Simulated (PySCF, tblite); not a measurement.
# C₃H₅PSe: changes of charge, part 2 of 3

tblite 0.8.0 and PySCF 2.14.0. Atoms count from 0. Earlier steps stand in the parts before.

## Step 9: Relaxing the molecule at PBE0-D3(BJ)/ma-def2-SVP

This step treats C₃H₅PSe+ (doublet), labelled `[CH]=[C+][P@H](C)=[Se]` (the label fixes atoms and charge, not where charge and spin sit).

Job settings and geometry (Å):

```
{"job": {"xc": "PBE0", "basis": "ma-def2-SVP", "d3": "d3bj", "grid": 1, "kind": "geom"}, "charge": 1, "multiplicity": 2}
C      2.513567    -0.279833    -0.013149
C      1.392280     0.139815     0.104218
P     -0.242153     0.749564     0.200626
C     -1.357070    -0.625007     0.616680
Se    -0.792887     1.777047    -1.647105
H      3.497461    -0.653330    -0.089479
H     -0.231082     1.631255     1.272174
H     -1.345719    -1.362458    -0.188763
H     -1.025748    -1.103159     1.539797
H     -2.375219    -0.253466     0.744267
```

The log of the run:

```text
step   0  E = -2858.84608978  max force = 0.029995
step   1  E = -2858.84885537  max force = 0.004810
step   2  E = -2858.84903083  max force = 0.001861
step   3  E = -2858.84907599  max force = 0.002194
step   4  E = -2858.84916730  max force = 0.000857
step   5  E = -2858.84918730  max force = 0.000260
step   6  E = -2858.84920447  max force = 0.000502
step   7  E = -2858.84920791  max force = 0.000347
optimisation converged
```

It took 4.1 min on 1 thread of AMD EPYC, shared host; peak memory 0.65 GiB.

Step by step:

```csv
step,energy from step 0 (eV),largest force component (eV/Å)
0,0.0000,1.5424
1,-0.0753,0.2473
2,-0.0800,0.0957
3,-0.0813,0.1128
4,-0.0837,0.0441
5,-0.0843,0.0134
6,-0.0848,0.0258
7,-0.0848,0.0178
```

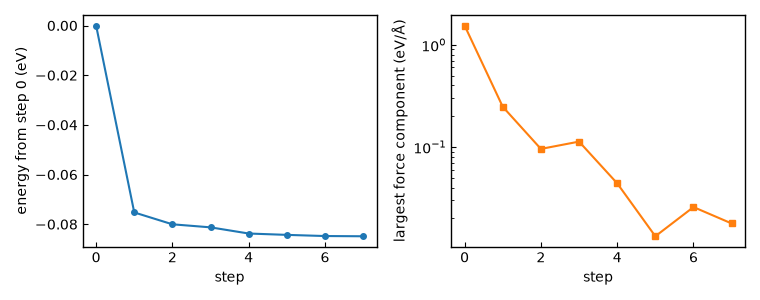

Energy and largest force along the relaxation.

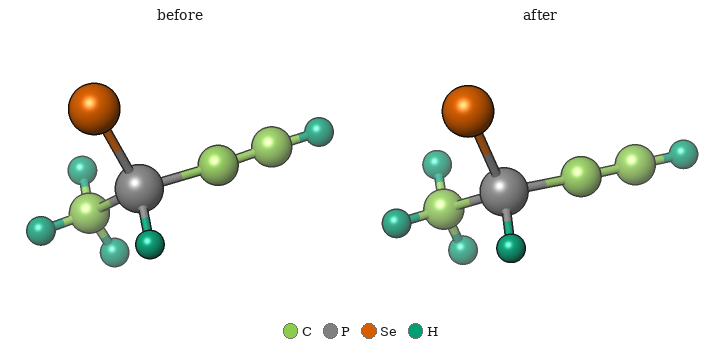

Before and after, at one scale.

Distances of close pairs at the start and the end, largest changes first:

```csv
bond,before (Å),after (Å),change (Å)
P2–H6,1.388,1.415,+0.027
C0–H5,1.055,1.081,+0.026
P2–Se4,2.185,2.210,+0.025
C1–P2,1.747,1.726,-0.021
P2–C3,1.818,1.803,-0.015
C0–C1,1.203,1.214,+0.011
C3–H8,1.091,1.101,+0.010
C3–H9,1.091,1.100,+0.008
```

The end geometry stands in the next job.

```csv
at the end point,value
point group (found at 0.08 Å tolerance),C1
"rotational constants (GHz, main isotopes)","3.888, 1.477, 1.138"
⟨S²⟩,0.753
```

## Step 10: Single point (C₃H₅PSe): wB97X-D3(BJ)/ma-def2-TZVP

Geometry: PBE0-D3(BJ)/ma-def2-SVP, that of another charge or spin state.

Job settings and geometry (Å):

```
{"job": {"kind": "sp", "xc": "wB97X", "basis": "ma-def2-TZVP", "d3": "d3bj", "grid": 2}, "charge": 0, "multiplicity": 1}
C      2.514562    -0.504001     0.291956
C      1.409840    -0.000732     0.269241
P     -0.152814     0.729143     0.202048
C     -1.440354    -0.513356     0.423825
Se    -0.518382     1.894600    -1.639927
H      3.497303    -0.954688     0.315721
H     -0.215558     1.659274     1.266540
H     -1.414730    -1.218161    -0.420180
H     -1.235849    -1.054521     1.360720
H     -2.419152    -0.014371     0.474156
```

The log of the run:

```text
coarse grid: 41648 points
cycle   1  E = -2860.1433193356  dE = -2.245e-01  |g| = 5.321e-01  |ddm| = 2.868e+00
cycle   2  E = -2860.1791484459  dE = -3.583e-02  |g| = 4.504e-01  |ddm| = 1.325e+00
cycle   3  E = -2860.2357427195  dE = -5.659e-02  |g| = 1.134e-01  |ddm| = 6.256e-01
cycle   4  E = -2860.2378319928  dE = -2.089e-03  |g| = 3.989e-02  |ddm| = 1.068e-01
cycle   5  E = -2860.2382065721  dE = -3.746e-04  |g| = 1.875e-02  |ddm| = 5.753e-02
cycle   6  E = -2860.2382937109  dE = -8.714e-05  |g| = 2.841e-03  |ddm| = 2.560e-02
cycle   7  E = -2860.2382986907  dE = -4.980e-06  |g| = 1.065e-03  |ddm| = 8.452e-03
final grid: 85488 points
cycle   8  E = -2860.2383134996  dE = -7.750e-07  |g| = 8.059e-04  |ddm| = 4.796e-03
cycle   9  E = -2860.2383136825  dE = -1.829e-07  |g| = 7.219e-04  |ddm| = 1.599e-03
cycle  10  E = -2860.2383137844  dE = -1.019e-07  |g| = 1.877e-04  |ddm| = 7.260e-04
cycle  11  E = -2860.2383138127  dE = -2.832e-08  |g| = 1.393e-04  |ddm| = 5.445e-04
cycle  12  E = -2860.2383138279  dE = -1.515e-08  |g| = 2.059e-05  |ddm| = 6.093e-04
cycle  13  E = -2860.2383138282  dE = -3.288e-10  |g| = 8.611e-06  |ddm| = 7.313e-05
converged SCF energy = -2860.2383138282
```

It took 37 s on 1 thread of AMD EPYC, shared host; peak memory 0.8 GiB.

## Step 11: Single point (C₃H₅PSe+ (doublet), [CH]=[C+][P@H](C)=[Se]): wB97X-D3(BJ)/ma-def2-TZVP

Geometry: PBE0-D3(BJ)/ma-def2-SVP.

The job, as its differences from that of step 10:

```diff
@@ -1,2 +1,2 @@
-{"job": {"kind": "sp", "xc": "wB97X", "basis": "ma-def2-TZVP", "d3": "d3bj", "grid": 2}, "charge": 0, "multiplicity": 1}
+{"job": {"kind": "sp", "xc": "wB97X", "basis": "ma-def2-TZVP", "d3": "d3bj", "grid": 2}, "charge": 1, "multiplicity": 2}
 C      2.514562    -0.504001     0.291956
```

The log of the run:

```text
final grid: 85488 points
cycle   1  E = -2859.9381087085  dE = -4.003e-02  |g| = 1.820e-01  |ddm| = 6.651e-01
cycle   2  E = -2859.9419158682  dE = -3.807e-03  |g| = 1.706e-01  |ddm| = 3.090e-01
cycle   3  E = -2859.9492142448  dE = -7.298e-03  |g| = 2.387e-02  |ddm| = 1.246e-01
cycle   4  E = -2859.9494565753  dE = -2.423e-04  |g| = 1.011e-02  |ddm| = 2.567e-02
cycle   5  E = -2859.9495147115  dE = -5.814e-05  |g| = 1.942e-03  |ddm| = 1.203e-02
cycle   6  E = -2859.9495211864  dE = -6.475e-06  |g| = 6.002e-04  |ddm| = 6.423e-03
cycle   7  E = -2859.9495217943  dE = -6.079e-07  |g| = 2.519e-04  |ddm| = 1.681e-03
cycle   8  E = -2859.9495219468  dE = -1.524e-07  |g| = 1.168e-04  |ddm| = 9.222e-04
cycle   9  E = -2859.9495219848  dE = -3.800e-08  |g| = 6.241e-05  |ddm| = 3.412e-04
cycle  10  E = -2859.9495220003  dE = -1.550e-08  |g| = 3.968e-05  |ddm| = 1.839e-04
cycle  11  E = -2859.9495220100  dE = -9.718e-09  |g| = 1.976e-05  |ddm| = 1.893e-04
converged SCF energy = -2859.9495220100
```

Run time: 60 s. Hardware: 1 thread of AMD EPYC, shared host; peak memory 0.81 GiB.

## Step 12: Single point (C3H5PSe): wB97X-D3(BJ)/ma-def2-TZVP in acetonitrile

Geometry: PBE0-D3(BJ)/ma-def2-SVP.

Job settings and geometry (Å):

```
{"job": {"kind": "sp", "xc": "wB97X", "basis": "ma-def2-TZVP", "d3": "d3bj", "grid": 2, "solvent": "acetonitrile"}, "charge": 0, "multiplicity": 1}
C      2.484143    -0.309657     0.032945
C      1.353469     0.126312     0.113532
P     -0.284210     0.791782     0.117080
C     -1.322798    -0.616510     0.611313
Se    -0.853166     1.799593    -1.630033
H      3.487570    -0.690844    -0.044046
H     -0.241024     1.585244     1.295158
H     -1.305800    -1.358548    -0.198724
H     -0.951017    -1.063406     1.544841
H     -2.351502    -0.252845     0.742255
```

The log of the run:

```text
final grid: 85488 points
cycle   1  E = -2860.2641016945  dE = -2.554e-03  |g| = 2.882e-02  |ddm| = 3.478e-01
cycle   2  E = -2860.2644747644  dE = -3.731e-04  |g| = 1.907e-02  |ddm| = 1.243e-01
cycle   3  E = -2860.2645714803  dE = -9.672e-05  |g| = 6.393e-03  |ddm| = 3.245e-02
cycle   4  E = -2860.2646010733  dE = -2.959e-05  |g| = 1.976e-03  |ddm| = 3.437e-02
cycle   5  E = -2860.2646044349  dE = -3.362e-06  |g| = 4.537e-04  |ddm| = 1.337e-02
cycle   6  E = -2860.2646045526  dE = -1.177e-07  |g| = 2.104e-04  |ddm| = 2.350e-03
cycle   7  E = -2860.2646045781  dE = -2.544e-08  |g| = 1.041e-04  |ddm| = 1.257e-03
cycle   8  E = -2860.2646045823  dE = -4.252e-09  |g| = 2.872e-05  |ddm| = 2.471e-04
converged SCF energy = -2860.2646045823
```

It took 23 s on 1 thread of AMD EPYC, shared host; peak memory 0.8 GiB.

## Step 13: Single point (C3H5PSe+ (doublet), [CH]=[C+][P@H](C)=[Se]): wB97X-D3(BJ)/ma-def2-TZVP in acetonitrile

Geometry: PBE0-D3(BJ)/ma-def2-SVP.

Job settings and geometry (Å):

```
{"job": {"kind": "sp", "xc": "wB97X", "basis": "ma-def2-TZVP", "d3": "d3bj", "grid": 2, "solvent": "acetonitrile"}, "charge": 1, "multiplicity": 2}
C      2.514562    -0.504001     0.291956
C      1.409840    -0.000732     0.269241
P     -0.152814     0.729143     0.202048
C     -1.440354    -0.513356     0.423825
Se    -0.518382     1.894600    -1.639927
H      3.497303    -0.954688     0.315721
H     -0.215558     1.659274     1.266540
H     -1.414730    -1.218161    -0.420180
H     -1.235849    -1.054521     1.360720
H     -2.419152    -0.014371     0.474156
```

The log of the run:

```text
final grid: 85488 points
cycle   1  E = -2860.0378541457  dE = -1.258e-03  |g| = 2.603e-02  |ddm| = 2.943e-01
cycle   2  E = -2860.0378971812  dE = -4.304e-05  |g| = 2.685e-02  |ddm| = 1.069e-01
cycle   3  E = -2860.0382528185  dE = -3.556e-04  |g| = 4.097e-03  |ddm| = 2.400e-02
cycle   4  E = -2860.0382651686  dE = -1.235e-05  |g| = 1.592e-03  |ddm| = 1.375e-02
cycle   5  E = -2860.0382682069  dE = -3.038e-06  |g| = 4.329e-04  |ddm| = 8.285e-03
cycle   6  E = -2860.0382687079  dE = -5.010e-07  |g| = 2.723e-04  |ddm| = 1.464e-03
cycle   7  E = -2860.0382691605  dE = -4.526e-07  |g| = 2.518e-04  |ddm| = 9.719e-04
cycle   8  E = -2860.0382696704  dE = -5.099e-07  |g| = 2.427e-04  |ddm| = 1.032e-03
cycle   9  E = -2860.0382707713  dE = -1.101e-06  |g| = 2.357e-04  |ddm| = 2.266e-03
cycle  10  E = -2860.0382726867  dE = -1.915e-06  |g| = 2.262e-04  |ddm| = 4.098e-03
cycle  11  E = -2860.0382767713  dE = -4.085e-06  |g| = 2.054e-04  |ddm| = 9.470e-03
cycle  12  E = -2860.0382858713  dE = -9.100e-06  |g| = 1.851e-04  |ddm| = 2.754e-02
cycle  13  E = -2860.0382862484  dE = -3.771e-07  |g| = 1.620e-04  |ddm| = 1.474e-03
cycle  14  E = -2860.0382907985  dE = -4.550e-06  |g| = 1.635e-04  |ddm| = 2.582e-02
cycle  15  E = -2860.0382915533  dE = -7.548e-07  |g| = 9.409e-05  |ddm| = 9.371e-03
cycle  16  E = -2860.0382917353  dE = -1.820e-07  |g| = 2.985e-05  |ddm| = 4.224e-03
cycle  17  E = -2860.0382918124  dE = -7.717e-08  |g| = 6.279e-05  |ddm| = 4.599e-03
cycle  18  E = -2860.0382918175  dE = -5.038e-09  |g| = 2.101e-05  |ddm| = 7.547e-04
converged SCF energy = -2860.0382918175
```

Wall time 77 s (1 thread of AMD EPYC, shared host); peak memory 0.81 GiB.

## Step 14: Single point (C₃H₅PSe− (doublet)): wB97X-D3(BJ)/ma-def2-TZVP

Geometry: PBE0-D3(BJ)/ma-def2-SVP, that of another charge or spin state.

Job settings and geometry (Å):

```
{"job": {"kind": "sp", "xc": "wB97X", "basis": "ma-def2-TZVP", "d3": "d3bj", "grid": 2}, "charge": -1, "multiplicity": 2}
C      2.484143    -0.309657     0.032945
C      1.353469     0.126312     0.113532
P     -0.284210     0.791782     0.117080
C     -1.322798    -0.616510     0.611313
Se    -0.853166     1.799593    -1.630033
H      3.487570    -0.690844    -0.044046
H     -0.241024     1.585244     1.295158
H     -1.305800    -1.358548    -0.198724
H     -0.951017    -1.063406     1.544841
H     -2.351502    -0.252845     0.742255
```

The log of the run:

```text
final grid: 85488 points
cycle   1  E = -2860.2260108459  dE = -2.002e-03  |g| = 5.143e-02  |ddm| = 2.444e+02
cycle   2  E = -2860.2258180228  dE =  1.928e-04  |g| = 5.949e-02  |ddm| = 1.212e+02
cycle   3  E = -2860.2277031624  dE = -1.885e-03  |g| = 9.383e-03  |ddm| = 4.771e+01
cycle   4  E = -2860.2277708441  dE = -6.768e-05  |g| = 2.750e-03  |ddm| = 1.458e+01
cycle   5  E = -2860.2278109586  dE = -4.011e-05  |g| = 1.809e-03  |ddm| = 2.975e+01
cycle   6  E = -2860.2278456655  dE = -3.471e-05  |g| = 1.172e-03  |ddm| = 4.499e+01
cycle   7  E = -2860.2278728722  dE = -2.721e-05  |g| = 8.089e-04  |ddm| = 6.687e+01
cycle   8  E = -2860.2278876112  dE = -1.474e-05  |g| = 6.054e-04  |ddm| = 6.324e+01
cycle   9  E = -2860.2278962640  dE = -8.653e-06  |g| = 5.427e-04  |ddm| = 4.951e+01
cycle  10  E = -2860.2279057446  dE = -9.481e-06  |g| = 4.771e-04  |ddm| = 6.151e+01
cycle  11  E = -2860.2279177125  dE = -1.197e-05  |g| = 3.878e-04  |ddm| = 9.529e+01
cycle  12  E = -2860.2279225920  dE = -4.879e-06  |g| = 3.789e-04  |ddm| = 4.487e+01
cycle  13  E = -2860.2279302946  dE = -7.703e-06  |g| = 2.691e-04  |ddm| = 9.288e+01
cycle  14  E = -2860.2279341121  dE = -3.817e-06  |g| = 1.982e-04  |ddm| = 6.638e+01
cycle  15  E = -2860.2279360909  dE = -1.979e-06  |g| = 1.408e-04  |ddm| = 4.698e+01
cycle  16  E = -2860.2279369707  dE = -8.797e-07  |g| = 8.389e-05  |ddm| = 3.893e+01
cycle  17  E = -2860.2279371682  dE = -1.976e-07  |g| = 5.609e-05  |ddm| = 1.260e+01
cycle  18  E = -2860.2279372365  dE = -6.825e-08  |g| = 3.797e-05  |ddm| = 5.693e+00
cycle  19  E = -2860.2279372603  dE = -2.380e-08  |g| = 2.781e-05  |ddm| = 3.221e+00
cycle  20  E = -2860.2279372765  dE = -1.618e-08  |g| = 1.991e-05  |ddm| = 1.587e+00
cycle  21  E = -2860.2279372850  dE = -8.568e-09  |g| = 1.572e-05  |ddm| = 8.151e-01
converged SCF energy = -2860.2279372850
```

Wall time 87 s (1 thread of AMD EPYC, shared host); peak memory 0.82 GiB.

## Step 15: Geometry optimisation with GFN2-xTB

This step treats C3H5PSe− (doublet), labelled `C#C[PH](C)[Se-]` (the label fixes atoms and charge, not where charge and spin sit).

Job settings and geometry (Å):

```
{"job": {"kind": "relax", "xc": "GFN2-xTB", "basis": "xTB"}, "charge": -1, "multiplicity": 2}
C      2.500400    -0.315800     0.027700
C      1.342700     0.135000     0.090500
P     -0.266800     0.784200     0.120300
C     -1.325300    -0.601900     0.590700
Se    -0.856400     1.795800    -1.618700
H      3.476600    -0.692600    -0.052800
H     -0.240600     1.591100     1.284200
H     -1.294400    -1.349500    -0.193700
H     -0.942000    -1.070200     1.543600
H     -2.360900    -0.255500     0.747600
```

The log of the run:

```text
step      E/eV     max force
  0    -401.48576    3.924
  1    -401.75797    1.713
  2    -401.87512    2.250
  3    -402.00271    2.606
  4    -402.17935    1.909
  5    -402.43985    1.295
  6    -402.49134    1.013
  7    -402.52172    0.597
  8    -402.55956    0.492
  9    -402.58382    0.550
 10    -402.61838    0.794
 11    -402.65632    0.750
 12    -402.69632    0.613
 13    -402.72608    0.556
 14    -402.75588    0.453
 15    -402.77700    0.371
 16    -402.78580    0.254
 17    -402.79197    0.243
 18    -402.80105    0.272
 19    -402.81403    0.343
 20    -402.82845    0.328
 21    -402.83916    0.275
 22    -402.84705    0.279
 23    -402.85554    0.282
 24    -402.86627    0.372
 25    -402.87657    0.340
 26    -402.88314    0.199
 27    -402.88679    0.173
 28    -402.88940    0.158
 29    -402.89181    0.170
 30    -402.89344    0.140
 31    -402.89426    0.064
 32    -402.89480    0.075
 33    -402.89552    0.130
 34    -402.89670    0.213
 35    -402.89820    0.225
 36    -402.89935    0.134
 37    -402.89996    0.082
 38    -402.90040    0.092
 39    -402.90108    0.155
 40    -402.90219    0.194
 41    -402.90334    0.167
 42    -402.90390    0.116
 43    -402.90421    0.042
 44    -402.90439    0.033
 45    -402.90449    0.093
 46    -402.90465    0.086
 47    -402.90490    0.061
 48    -402.90501    0.029
 49    -402.90510    0.024
 50    -402.90517    0.038
 51    -402.90527    0.051
 52    -402.90540    0.052
 53    -402.90555    0.060
 54    -402.90568    0.045
 55    -402.90576    0.035
 56    -402.90582    0.025
 57    -402.90587    0.028
 58    -402.90595    0.039
 59    -402.90608    0.047
 60    -402.90631    0.064
 61    -402.90654    0.055
 62    -402.90670    0.030
 63    -402.90679    0.025
 64    -402.90685    0.030
 65    -402.90690    0.036
 66    -402.90693    0.024
 67    -402.90695    0.012
 68    -402.90695    0.011
 69    -402.90696    0.013
 70    -402.90697    0.016
 71    -402.90698    0.010
 72    -402.90699    0.005
```

Hardware: 1 thread of AMD EPYC, shared host.

Step by step: (not every step is listed)

```csv
step,energy from step 0 (eV),largest force (eV/Å)
0,0.0000,3.9241
1,-0.2722,1.7130
2,-0.3894,2.2496
3,-0.5169,2.6057
4,-0.6936,1.9086
5,-0.9541,1.2952
6,-1.0056,1.0127
7,-1.0360,0.5969
8,-1.0738,0.4919
13,-1.2403,0.5555
18,-1.3153,0.2722
23,-1.3698,0.2817
28,-1.4036,0.1577
33,-1.4098,0.1299
38,-1.4146,0.0919
43,-1.4184,0.0423
48,-1.4192,0.0295
53,-1.4198,0.0596
58,-1.4202,0.0392
63,-1.4210,0.0251
67,-1.4212,0.0118
68,-1.4212,0.0115
69,-1.4212,0.0133
70,-1.4212,0.0158
71,-1.4212,0.0103
72,-1.4212,0.0054
```

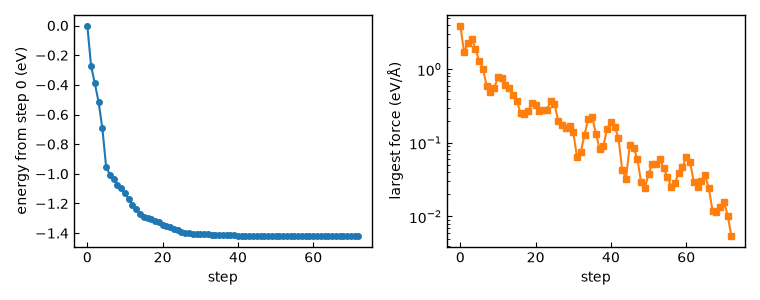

Energy and largest force along the relaxation.

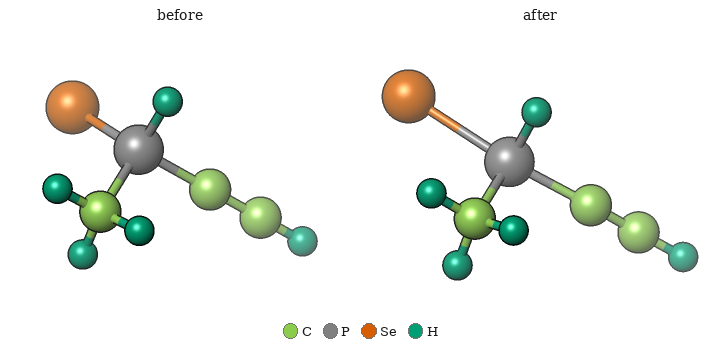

Before and after, at one scale.

Distances of close pairs at the start and the end, largest changes first:

```csv
bond,before (Å),after (Å),change (Å)
P2–Se4,2.096,2.405,+0.309
C1–P2,1.736,1.822,+0.086
C3–H8,1.129,1.089,-0.040
C0–C1,1.244,1.209,-0.035
P2–C3,1.806,1.837,+0.031
P2–H6,1.416,1.390,-0.026
C3–H9,1.103,1.087,-0.016
C3–H7,1.084,1.090,+0.006
```

The end geometry stands in the next job.

## Step 16: Infrared spectrum with GFN2-xTB

Job settings and geometry (Å):

```
{"job": {"kind": "ir", "xc": "GFN2-xTB", "basis": "xTB"}, "charge": -1, "multiplicity": 2}
C      2.573931    -0.463036     0.179907
C      1.448853    -0.036317     0.300683
P     -0.124496     0.750748    -0.174381
C     -1.214160    -0.560182     0.510643
Se    -1.789413     2.053218    -1.321314
H      3.543323    -0.874263     0.228017
H     -0.110257     1.597874     0.927704
H     -1.223259    -1.402754    -0.181431
H     -0.851007    -0.889129     1.483225
H     -2.220083    -0.155729     0.586211
```

The log of the run:

```text
mode    cm-1     km/mol
  1      73.1      4.71
  2      89.8      1.29
  3     103.2      0.13
  4     181.9     15.46
  5     202.4      6.71
  6     283.2      1.17
  7     335.5     24.87
  8     523.7    159.28
  9     587.0     13.47
 10     640.7     10.46
 11     695.3      9.07
 12     738.9     50.54
 13     870.3     51.37
 14     932.9     75.13
 15     949.9    145.79
 16    1294.4      0.76
 17    1430.4      0.75
 18    1449.1      1.56
 19    2107.9     45.01
 20    2296.8    160.36
 21    2980.3      8.01
 22    2982.5     34.86
 23    3024.1     16.02
 24    3312.4     25.83
ZPE 167.988  H(298)-E 191.397  G(298)-E 78.964 kJ/mol  S 377.10 J/(mol K)
```

Which atoms move in the most intense modes:

```csv
cm⁻¹,km/mol,atoms
524,159.3,"C1 31 %, P2 31 %, C0 21 %, H5 13 %"
739,50.5,"C3 53 %, P2 32 %"
870,51.4,"H9 37 %, H8 35 %, C3 16 %"
933,75.1,"H6 42 %, H7 22 %, C3 13 %, H8 11 %"
950,145.8,H6 85 %
2108,45.0,"C1 54 %, C0 38 %"
2297,160.4,H6 97 %
2982,34.9,"H8 46 %, H7 44 %"
```

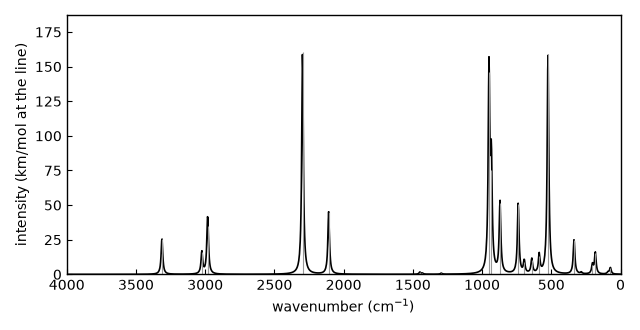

The infrared spectrum from these modes, unscaled. Lines are broadened to a width of 14 cm⁻¹ (Lorentzian).

(Continued in part 3 of 3.)
